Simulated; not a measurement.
# Layer-resolved density of states of P/Mo(100)

The density of states of P/Mo(100), projected onto the atoms of each layer (PBE, 6 × 6 k-points in the plane). Symbols along the top name the layers, the dashed line is the Fermi level. The brightest or darkest 1 % of values share one colour.

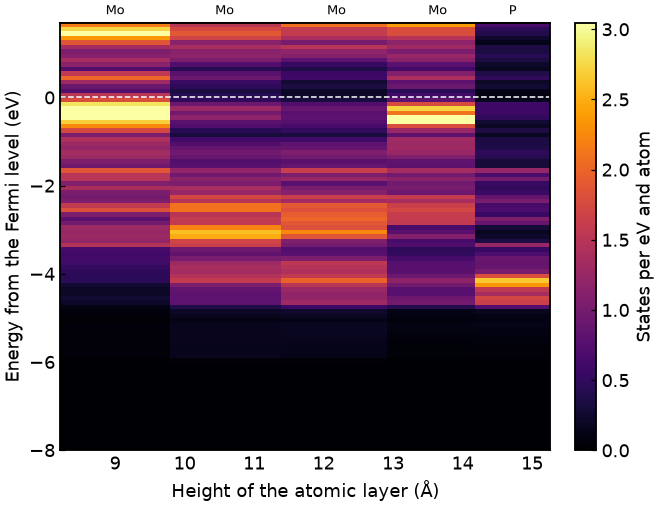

The filled P states in this window gather around −4.3 eV: 48 % of them lie within 0.75 eV of it. Within 1 eV of the Fermi level the Mo layer at 9.0 Å has the most states, 1.83 per eV and atom, and the P layer at 14.7 Å (one atom a cell, where full layers have four) the fewest, 0.32. There is one P atom to 39.7 Å² of surface. P sits on the upper face alone, in hollows; whether it would rather sit elsewhere isn't told here. The lower face is bare. Only some of the empty bands were computed, so the map stops below the last of them and may lack states near its top.

Cost of the run (relaxation of atoms and DOS, PBE, Mo16P, 17 atoms, k-mesh 6×6×1, cutoff 420 eV): 6 min of wall time on 4 threads of Arm Neoverse N1, shared host.
